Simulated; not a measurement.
**Slab bands of 1T-BiTeBr, 3 layers**

Aim: the slab bands of 1T-BiTeBr, 3 layers, with their weight on the outer layers.

Main program and level: unnamed code; plane-wave DFT, LDA, built-in PAW, in the first sound run; inputs show where later runs differ.

## (1) The structure

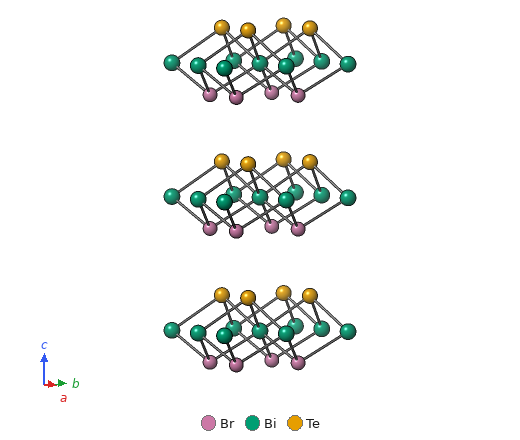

The starting structure, seen from the side, with the c axis up (bromine pink, bismuth teal, tellurium orange). 2×2×1 cells are drawn. Some periodic images of atoms are drawn too.

The cell holds 9 atoms: 3 Br, 3 Bi and 3 Te. Cell: a = 4.296 Å, b = 4.296 Å, c = 62.632 Å, α = 90.0°, β = 90.0°, γ = 120.0°. Vacuum lies along c.

## (2) Relaxation

The starting cell is a guess, so the in-plane lattice and the atoms are relaxed first, with the slab cut off from its images along the normal.

Contents of input.yaml:

```yaml
crystal:
  lattice:
    - [4.2965, 0.0, 0.0]
    - [-2.14825, 3.7208781474, 0.0]
    - [0.0, 0.0, 62.6324693023]
  atoms:
    - { symbol: Br, position: [0.6666666667, 0.3333333333, 0.3736081343] }
    - { symbol: Bi, position: [0.0, 0.0, 0.3969845995] }
    - { symbol: Te, position: [0.3333333333, 0.6666666667, 0.4232760323] }
    - { symbol: Br, position: [0.6666666667, 0.3333333333, 0.4751660509] }
    - { symbol: Bi, position: [0.0, 0.0, 0.4985425162] }
    - { symbol: Te, position: [0.3333333333, 0.6666666667, 0.5248339491] }
    - { symbol: Br, position: [0.6666666667, 0.3333333333, 0.5767239677] }
    - { symbol: Bi, position: [0.0, 0.0, 0.6001004329] }
    - { symbol: Te, position: [0.3333333333, 0.6666666667, 0.6263918657] }
  periodic: [true, true, false]
kpoints:
  mp_grid: { grid: [12, 12, 1] }
hamiltonian:
  xc: lda
scf:
  occupations: { method: fermi_dirac, width: 0.1 }
  convergence: { dr2_threshold: 1.0e-09 }
relax:
  f_tol: 0.01
  max_steps: 60
  cell: {}
output:
  write_potential: true
  write_density: true
  volumetric_format: npy
```

Launch:

```
$ dft run input.yaml --threads 4 --pin off --max-ram 12288MiB --backend cpu --events-out ev --progress --plain --runs-dir out
```

Numbers of over 12 decimals in the logs are rounded to 6 here.

The log of the run:

```text
Warning: relax.cell: scf.convergence.dr2_threshold = 1e-9 eV is looser than the 1.34868542961e-10 eV advised for a relaxation that steers and ends on the stress (1e-10 eV for each atom of the cell: 9, times the square of relax.cell.stress_2d_tol = 0.05 N/m over 25.8 Å (the atoms' height at the walk's start and 5 Å past either face), 1.936e-2 GPa, over a crystal's default 0.05). What an SCF threshold leaves in a stress goes as its square root, and in the free energy as the threshold itself, and one threshold admits the most on a small cell: [figures from the program's tests cut] Set scf.convergence.dr2_threshold to 1.34868542961e-10 eV or tighter. [rest of the remark cut]
Engine: dft, aarch64-unknown-linux-gnu
Pseudopotentials: kind: paw
Pseudopotential: Br, paw, valence charge 7, recommended cutoff 420 eV (normal), Br.paw
Pseudopotential: Bi, paw, valence charge 15, recommended cutoff 420 eV (normal), Bi.paw
Pseudopotential: Te, paw, valence charge 16, recommended cutoff 420 eV (normal), Te.paw
Functional definition: SPW92
  exchange = slater_x
  correlation = pw_c
Crystal: 9 atoms, lattice volume = 1001.290 Å³
Basis set: ecut = 420 eV, 19463 PW (Γ)
Bands: 69, of which v1, the nominal top of the filled ones, is band 57 counted from 1 (56 counted from 0)
Symmetry: 6 space group operations
Space group: P3m1 (ITA 156), of the structure as read, at distance tolerance 1.0e-4 Å
k-points: 19 of 144 (time reversal used)
Non-local potential: Br, projectors of the file, l = 0: 2, l = 1: 2, l = 2: 2
Non-local potential: Bi, projectors of the file, l = 0: 2, l = 1: 2, l = 2: 2, l = 3: 2
Non-local potential: Te, projectors of the file, l = 0: 2, l = 1: 2, l = 2: 2, l = 3: 2
PAW form: soft (Blöchl's): semilocal exchange-correlation on the pseudo side does not see the compensation charge
PAW frozen core: Br, regenerated for the run's functional, and the local potential with it (the file was generated under x = pbe(κ = 0.804, μ = 0.219515), c = pbe(β = 0.066725))
PAW frozen core: Bi, regenerated for the run's functional, and the local potential with it (the file was generated under x = pbe(κ = 0.804, μ = 0.219515), c = pbe(β = 0.066725))
PAW frozen core: Te, regenerated for the run's functional, and the local potential with it (the file was generated under x = pbe(κ = 0.804, μ = 0.219515), c = pbe(β = 0.066725))
PAW one-centre angular grid: Br, 110 points (default); XC on 64 Gauss nodes
PAW one-centre angular grid: Bi, 590 points (default); XC on 64 Gauss nodes
PAW one-centre angular grid: Te, 590 points (default); XC on 64 Gauss nodes
Initial density: superposition of atomic densities (neutral atoms: chi_scale 0, normalization atom), corrected by the library's trained network
Initial wavefunctions: pseudopotential atomic-orbital guess
Functional: x = slater, c = lda
SCF iter   1: F=—  HF=-64823.952570 eV  |F-HF|=—  |Δ(HF+E_count)|=         —  Δρ=2.32e-3  dr2=1.46e-1  ethr=1.77e-3  ⟨swp⟩=19.2  Hψ=9427  notcnv=0
preconditioner: auto → LDOS  [insulator: Δε(μ)=0.552 eV  Ē_g=9.161 eV  σ=0.100 eV  W_gap=0.67  n_scr=138 (ndim 8)  ℏωp=8.6 eV  f_vac=0.690  D(μ)=0.09/eV (n_scr^D=2)  ε∞_Penn≈1.9  β→1.0]
SCF iter   2: F=—  HF=-64824.007069 eV  |F-HF|=—  |Δ(HF+E_count)|=   5.45e-2  Δρ=2.17e-3  dr2=6.67e-1  ethr=1.28e-4  ⟨swp⟩=4.3  Hψ=3602  notcnv=0  defer=42
preconditioner: auto → Resta (q_TF=auto, 1.899 Å⁻¹)  ε∞=1.9  [insulator: Δε(μ)=1.104 eV  Ē_g=9.298 eV  σ=0.100 eV  W_gap=0.97  n_scr=138 (ndim 8)  ℏωp=8.6 eV  f_vac=0.690  D(μ)=0.01/eV (n_scr^D=0)  ε∞_Penn≈1.9  vacuum switching on, ρ_ref=6.3e-3 e/Å³  β→0.5]
SCF iter   3: F=—  HF=-64823.940411 eV  |F-HF|=—  |Δ(HF+E_count)|=   6.67e-2  Δρ=1.04e-3  dr2=9.62e-2  ethr=1.28e-4  ⟨swp⟩=3.5  Hψ=2526  notcnv=0  defer=42
SCF iter   4: F=—  HF=-64823.932970 eV  |F-HF|=—  |Δ(HF+E_count)|=   7.44e-3  Δρ=5.02e-4  dr2=1.76e-2  ethr=8.43e-5  ⟨swp⟩=2.8  Hψ=1647  notcnv=0  defer=42
SCF iter   5: F=—  HF=-64823.931270 eV  |F-HF|=—  |Δ(HF+E_count)|=   1.70e-3  Δρ=2.25e-4  dr2=5.55e-4  ethr=1.55e-5  ⟨swp⟩=2.2  Hψ=2017  notcnv=0  defer=26
SCF iter   6: F=—  HF=-64823.931179 eV  |F-HF|=—  |Δ(HF+E_count)|=   9.10e-5  Δρ=8.02e-5  dr2=1.06e-4  ethr=4.87e-7  ⟨swp⟩=3.0  Hψ=2379  notcnv=0  defer=26
SCF iter   7: F=—  HF=-64823.931193 eV  |F-HF|=—  |Δ(HF+E_count)|=   1.41e-5  Δρ=4.27e-5  dr2=1.52e-4  ethr=9.34e-8  ⟨swp⟩=2.5  Hψ=2107  notcnv=0  defer=26
SCF iter   8: F=—  HF=-64823.931180 eV  |F-HF|=—  |Δ(HF+E_count)|=   1.27e-5  Δρ=1.85e-5  dr2=3.33e-6  ethr=9.34e-8  ⟨swp⟩=2.4  Hψ=1476  notcnv=0  defer=26
SCF iter   9: F=—  HF=-64823.930931 eV  |F-HF|=—  |Δ(HF+E_count)|=   2.49e-4  Δρ=4.75e-6  dr2=3.09e-7  ethr=2.92e-9  ⟨swp⟩=3.0  Hψ=2622  notcnv=0  defer=26
SCF iter  10: F=—  HF=-64823.930931 eV  |F-HF|=—  |Δ(HF+E_count)|=   4.91e-8  Δρ=1.87e-6  dr2=2.85e-8  ethr=2.71e-10  ⟨swp⟩=2.8  Hψ=2298  notcnv=0  defer=26
SCF iter  11: F=—  HF=-64823.930931 eV  |F-HF|=—  |Δ(HF+E_count)|=   8.28e-9  Δρ=4.54e-7  dr2=2.16e-9  ethr=2.50e-11  ⟨swp⟩=3.2  Hψ=2652  notcnv=0  defer=26
SCF iter  12: F=-64823.930931 eV  HF=-64823.930931 eV  |F-HF|=5.97e-10  |Δ(HF+E_count)|=   1.16e-9  Δρ=1.44e-7  dr2=3.53e-10  ethr=1.00e-12  ⟨swp⟩=12.2  Hψ=10115  notcnv=0
SCF 1 converged in 12 iterations: F = -64823.930931 eV  dr2 = 3.53e-10
  greatest PAW one-centre occupation: 0.999 electrons in one spin orbital (limit 2), on the Te atom at site 5 (counted from 0), in its partial waves of l = 2
relax step   1: F+E_penalty+E_count = -64823.93093118 eV  Δ(F+E_penalty+E_count) = +0.000e0 eV  max|allowed force component| = 1.280e0 eV/Å  Δτ_max = 0.0000 Å  P = +5.411 N/m  Ω = 1001.290 Å³  fix = [c, alpha, beta]  reactions: c +0.000 N/m  (12 SCF iters, accepted)
Crystal: 9 atoms, lattice volume = 1008.979 Å³
Basis set: ecut = 420 eV, 19607 PW (Γ)
Initial density: handed on by an earlier stage of this run
Initial wavefunctions: those handed on with the density
iter 1 solved again at ethr=5.19e-4 eV; its pass at ethr=3.10e-3 eV (dr2=5.92e-1 eV) is discarded
SCF iter   1: F=—  HF=-64824.579404 eV  |F-HF|=—  |Δ(HF+E_count)|=         —  Δρ=2.64e-3  dr2=7.09e-1  ethr=5.19e-4  ⟨swp⟩=2.1  Hψ=7599  notcnv=0
eigensolver tolerance schedule calibrated: the retry pair's looser diagonalisation under-reported the residual by θ = 0.16 (0.21/decade); ethr = c·dr2/N_el runs at the constant in force after the calibration composes with the one it found (an armed cap, an earlier calibration), c = 2.2e-2
[...]
SCF 3 converged in 12 iterations: F = -64824.548079 eV  dr2 = 9.74e-10
relax step   3: F+E_penalty+E_count = -64824.54807854 eV  Δ(F+E_penalty+E_count) = -4.855e-2 eV  max|allowed force component| = 9.190e-2 eV/Å  Δτ_max = 0.0865 Å  P = -0.926 N/m  Ω = 983.479 Å³  energy of the carried Pulay correction = +1.021e-3 eV  fix = [c, alpha, beta]  reactions: c -0.000 N/m  (12 SCF iters, accepted)
[...]
relax step   4: F+E_penalty+E_count = -64824.55424754 eV  Δ(F+E_penalty+E_count) = -6.169e-3 eV  max|allowed force component| = 1.783e-2 eV/Å  Δτ_max = 0.0294 Å  P = -0.073 N/m  Ω = 972.722 Å³  energy of the carried Pulay correction = +1.647e-3 eV  fix = [c, alpha, beta]  reactions: c -0.000 N/m  (12 SCF iters, accepted)
[...]
relax step   5: F+E_penalty+E_count = -64824.55481852 eV  Δ(F+E_penalty+E_count) = -5.710e-4 eV  max|allowed force component| = 4.734e-3 eV/Å  Δτ_max = 0.0234 Å  P = +0.022 N/m  Ω = 970.832 Å³  energy of the carried Pulay correction = +1.757e-3 eV  fix = [c, alpha, beta]  reactions: c +0.000 N/m  (11 SCF iters, accepted)
[...]
relax step   6: F+E_penalty+E_count = -64824.55488751 eV  Δ(F+E_penalty+E_count) = -6.900e-5 eV  max|allowed force component| = 2.006e-3 eV/Å  Δτ_max = 0.0115 Å  P = +0.011 N/m  Ω = 970.574 Å³  energy of the carried Pulay correction = +1.772e-3 eV  fix = [c, alpha, beta]  reactions: c +0.000 N/m  (10 SCF iters, accepted)
Initial wavefunctions: pseudopotential atomic-orbital guess (no wavefunctions were taken with the density)
iter 1 solved again at ethr=2.32e-6 eV; its pass at ethr=3.10e-3 eV (dr2=2.64e-3 eV) is discarded
SCF iter   1: F=—  HF=-64824.553373 eV  |F-HF|=—  |Δ(HF+E_count)|=         —  Δρ=2.01e-5  dr2=6.40e-7  ethr=2.32e-6  ⟨swp⟩=5.8  Hψ=13810  notcnv=0
eigensolver tolerance schedule: the retry pair's looser diagonalisation over-reported the residual by 4127.00 of it (diagonalisation noise at an unbounded share of the residual, at the tolerance the schedule requests for it); recorded, not acted on — ethr = c·dr2/N_el stays at c = 1.0e-1
preconditioner: auto → LDOS  [insulator: Δε(μ)=0.446 eV  Ē_g=8.798 eV  σ=0.100 eV  W_gap=0.64  n_scr=140 (ndim 8)  ℏωp=8.7 eV  f_vac=0.683  D(μ)=0.14/eV (n_scr^D=2)  ε∞_Penn≈2.0  β→1.0]
SCF iter   2: F=—  HF=-64824.553121 eV  |F-HF|=—  |Δ(HF+E_count)|=   2.52e-4  Δρ=3.99e-6  dr2=3.60e-7  ethr=5.61e-10  ⟨swp⟩=5.3  Hψ=4753  notcnv=0
SCF iter   3: F=—  HF=-64824.553121 eV  |F-HF|=—  |Δ(HF+E_count)|=   7.35e-9  Δρ=3.30e-6  dr2=5.46e-7  ethr=3.16e-10  ⟨swp⟩=2.7  Hψ=2601  notcnv=0
SCF iter   4: F=—  HF=-64824.553121 eV  |F-HF|=—  |Δ(HF+E_count)|=   9.48e-8  Δρ=1.61e-6  dr2=2.18e-7  ethr=3.16e-10  ⟨swp⟩=2.9  Hψ=1998  notcnv=0
SCF iter   5: F=—  HF=-64824.553121 eV  |F-HF|=—  |Δ(HF+E_count)|=   2.51e-8  Δρ=5.84e-7  dr2=1.49e-8  ethr=1.91e-10  ⟨swp⟩=2.0  Hψ=1741  notcnv=0
SCF iter   6: F=—  HF=-64824.553121 eV  |F-HF|=—  |Δ(HF+E_count)|=   3.09e-9  Δρ=2.69e-7  dr2=2.27e-9  ethr=1.31e-11  ⟨swp⟩=3.3  Hψ=2771  notcnv=0
SCF iter   7: F=-64824.553121 eV  HF=-64824.553121 eV  |F-HF|=1.24e-9  |Δ(HF+E_count)|=  3.86e-10  Δρ=1.26e-7  dr2=4.87e-10  ethr=1.00e-12  ⟨swp⟩=18.7  Hψ=10537  notcnv=0
SCF 7 converged in 7 iterations: F = -64824.553121 eV  dr2 = 4.87e-10
relax step   7: F+E_penalty+E_count = -64824.55312117 eV  Δ(F+E_penalty+E_count) = +1.766e-3 eV  max|allowed force component| = 2.100e-3 eV/Å  Δτ_max = 0.0000 Å  P = +0.010 N/m  Ω = 970.574 Å³  fix = [c, alpha, beta]  reactions: c +0.000 N/m  stress off target by 9.60e-3 N/m on what of the cell is left free  SCF on the basis re-selected at this cell (its energy is not comparable with the rows above)  (7 SCF iters)
basis re-selected at this cell: Δ(F+E_penalty+E_count) = +1.766e-3 eV, ΔP = -0.001 N/m vs the last step (what re-selecting the basis moved, of the pressure what is left beyond the Pulay correction that the steps carried, after the strain that the cell walked since its last selection, with what the two solves' SCF thresholds leave and, on support functions, any second-order correction that the steps lacked; it is no m [...]
WARN: The output density's exchange-correlation potential varies sharply where the density is thin. Do not read a vacuum level from v_tot or v_xc, or from such a field of the output density. On a cell that repeats whose density bears no net charge and no dipole along the vacuum's axis use v_es (v_loc + v_h of the components); under efield.dipole_correction with no amplitude use v_es + v_field, which holds any externa [...]
SCF converged after 7 iterations
Free energy (F): -64824.553121 eV
Harris-Foulkes:  -64824.553121 eV  (|F-HF|=1.24e-9)
Internal energy: -64824.546227 eV  (E = F + TS)
E sigma→0 (E₀):  -64824.549674 eV
Entropy (-TS):   -0.006894 eV (-0.766 meV/atom)
Fermi energy:    -5.242331 eV
--- Per-component energies (eV) ---
  E_band       = -2719.630624
  E_kinetic    = 1854.030528
  E_local      = -727085.089365  (includes V_loc(G=0)·N_el)
  E_nonlocal   = 997.797831
  E_hartree    = 362314.468875
  E_xc         = -1608.365648
  E_vxc        = -1064.799571  (∫ρ·V_xc dr)
  E_paw        = -51069.488777  (= ΣΔE_a)
  E_vpaw       = -2050.495204  (= ΣTr[D̂ρ^β])
  E_aug_tail   = -0.002142  (compensation charges beyond the density's cutoff)
  E_ewald      = 349769.461608
  E_core_change = 2.640863  (= ΣΔE_core)
  E_smearing   = -0.006894  (= −TS)
  E_closure    = -0.000000  (closes the sum)
  Σ components = -64824.553121   (vs F -64824.553121, Δ=0.00e0)
--- Forces (eV/Å), atoms counted from 1 ---
  atom   1  Br     0.00000000     0.00000000    -0.00192202
  atom   2  Bi    -0.00000000    -0.00000000    -0.00120458
  atom   3  Te    -0.00000000    -0.00000000     0.00164622
  atom   4  Br     0.00000000     0.00000000    -0.00176480
  atom   5  Bi     0.00000000    -0.00000000    -0.00052809
  atom   6  Te    -0.00000000     0.00000000     0.00085854
  atom   7  Br     0.00000000     0.00000000    -0.00150908
  atom   8  Bi    -0.00000000    -0.00000000     0.00039110
  atom   9  Te     0.00000000    -0.00000000    -0.00004707
  max |Σ_I F_I| component: 4.08e-3 eV/Å
--- 2D stress c σ (N/m, compression-positive) ---
        0.009598      -0.000000      -0.000000
        0.000000       0.009598      -0.000000
       -0.000000      -0.000000       0.000000
  P = ½ c Tr σ = 0.0096 N/m
--- Band table (eV; the first three rows and the last of 19) ---
  k-point 0: bands = [... 53 lower, -6.4887, -5.8781, -5.8781, -5.7922, -5.1774, -4.5302, -4.2660, -4.2660, ... 8 higher]
  k-point 1: bands = [... 53 lower, -6.4187, -6.0899, -5.9351, -5.6547, -4.8775, -4.3219, -4.1568, -4.1455, ... 8 higher]
  k-point 2: bands = [... 53 lower, -6.5585, -6.2796, -6.0665, -5.6739, -4.6976, -4.0116, -3.8700, -3.7656, ... 8 higher]
  k-point 18: bands = [... 53 lower, -6.9075, -6.8139, -6.5498, -6.0578, -4.0607, -3.1812, -3.1131, -2.8271, ... 8 higher]
  the weakly bound empty levels are not read free of the cell's end (no_gap_told)
--- Relaxed structure (6 steps of the walk, 6 accepted, 1 SCFs on fresh bases) ---
  F+E_penalty+E_count = -64824.55312117 eV   max|allowed force component| = 2.100e-3 eV/Å   (the final SCF, on the basis selected at the relaxed cell)
  cell:  # Å, volume = 970.5741 Å³
    - [4.230087, -4.9155672800398645e-18, 0]
    - [-2.115043, 3.663363, 0]
    - [0, 0, 62.6324693023]
  atoms:
    - { symbol: Br, position: [0.666667, 0.333333, 0.369572] }
    - { symbol: Bi, position: [-1.0980983868458936e-18, 0, 0.398002] }
    - { symbol: Te, position: [0.333333, 0.666667, 0.425831] }
    - { symbol: Br, position: [0.666667, 0.333333, 0.471101] }
    - { symbol: Bi, position: [-1.4013927781714551e-18, 0, 0.499841] }
    - { symbol: Te, position: [0.333333, 0.666667, 0.527620] }
    - { symbol: Br, position: [0.666667, 0.333333, 0.572891] }
    - { symbol: Bi, position: [-1.55662769702125e-18, 0, 0.601543] }
    - { symbol: Te, position: [0.333333, 0.666667, 0.629225] }
```

Wall time 6.2 min (4 threads of Arm Neoverse V1, shared host); peak memory 2.3 GiB; 24 min of CPU time.

Step by step:

```
step  energy less that of the first step (eV)  largest force component (eV/Å)  volume (Å³)
   1                                   0.0000                          1.2805      1001.29
   2                                  -0.5686                          0.2058      1008.98
   3                                  -0.6171                          0.0919       983.48
   4                                  -0.6233                          0.0178       972.72
   5                                  -0.6239                          0.0047       970.83
   6                                  -0.6240                          0.0020       970.57
  7*                                  -0.6222                          0.0021       970.57
```

Relaxation steps marked * repeat the geometry before them on a plane-wave basis chosen anew for their cell, so energy and pressure can jump there.

The run keeps the 6 symmetry operations that it works with, so distortions that break them were not tested.

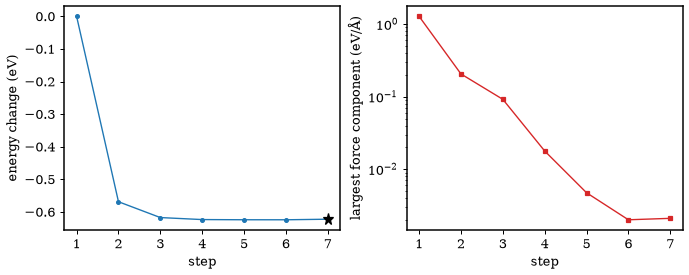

Energy and largest force along the relaxation. Stars mark steps on a basis chosen anew.

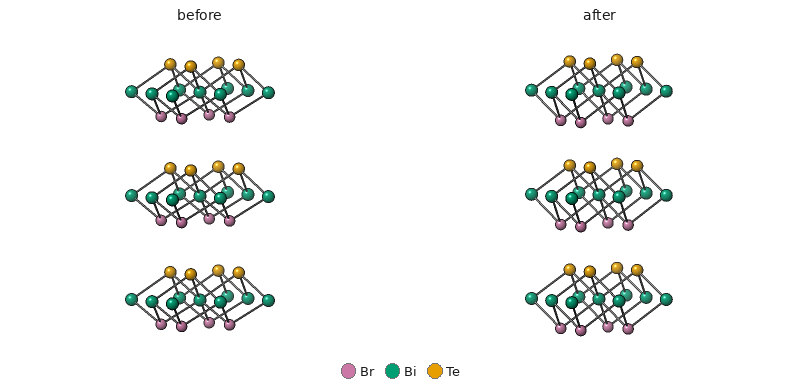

The structure before and after the relaxation, drawn at the same scale.

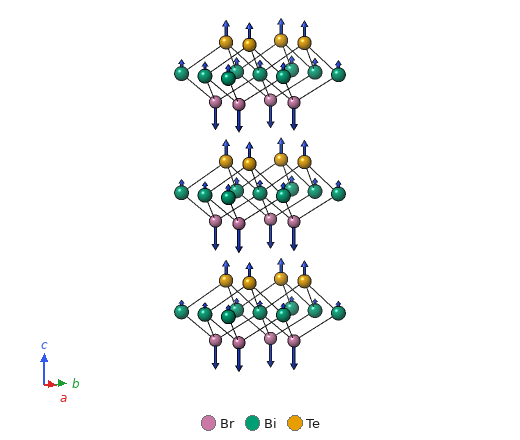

Displacements in the relaxation, exaggerated, measured against the changing cell; the longest in the cell stands for 0.25 Å. 2×2×1 cells are drawn. Some periodic images of atoms are drawn too.

```
cell as run  before  after  change
      a (Å)   4.296  4.230  -1.5 %
      b (Å)   4.296  4.230  -1.5 %
```

The atoms that moved most (Å, along periodic axes as changes of fractional coordinates times the final cell, across vacuum about the mean position):

```
atom     dx     dy      dz  length
 Br4  0.000  0.000  -0.255   0.255
 Br1  0.000  0.000  -0.253   0.253
 Br7  0.000  0.000  -0.240   0.240
 Te9  0.000  0.000   0.177   0.177
 Te6  0.000  0.000   0.175   0.175
 Te3  0.000  0.000   0.160   0.160
 Bi8  0.000  0.000   0.090   0.090
 Bi5  0.000  0.000   0.081   0.081
```

Final coordinates:

```cif
data_structure
_symmetry_space_group_name_H-M 'P 1'
_symmetry_Int_Tables_number 1
_cell_length_a 4.2301
_cell_length_b 4.2301
_cell_length_c 62.6325
_cell_angle_alpha 90.000
_cell_angle_beta 90.000
_cell_angle_gamma 120.000
_cell_volume 970.57
loop_
_atom_site_label
_atom_site_type_symbol
_atom_site_fract_x
_atom_site_fract_y
_atom_site_fract_z
_atom_site_occupancy
Br1 Br 0.66667 0.33333 0.36957 1
Bi2 Bi 0.00000 0.00000 0.39800 1
Te3 Te 0.33333 0.66667 0.42583 1
Br4 Br 0.66667 0.33333 0.47110 1
Bi5 Bi 0.00000 0.00000 0.49984 1
Te6 Te 0.33333 0.66667 0.52762 1
Br7 Br 0.66667 0.33333 0.57289 1
Bi8 Bi 0.00000 0.00000 0.60154 1
Te9 Te 0.33333 0.66667 0.62922 1
```

This step gave:

```yaml
energy_at_zero_smearing: -64824.5497 eV
```

The lattice constant a goes from 4.296 to 4.230 Å.

[end of part 1 of 3]

[Logs are printed without paths, hosts, clocks, repeated set-up lines and the standing remarks that a program may print on its own settings, such as how far it seeks lower states.]

[Hosts, paths, dates, database ids (printed as entryN), source tags and the programs' standing remarks are cut or masked in the printed files.]

[Maps of the electrostatic potential energy from the program leave out the sawtooth potential of an applied field or a dipole correction, so their vacuum need not be flat; planar profiles and work functions include it.]
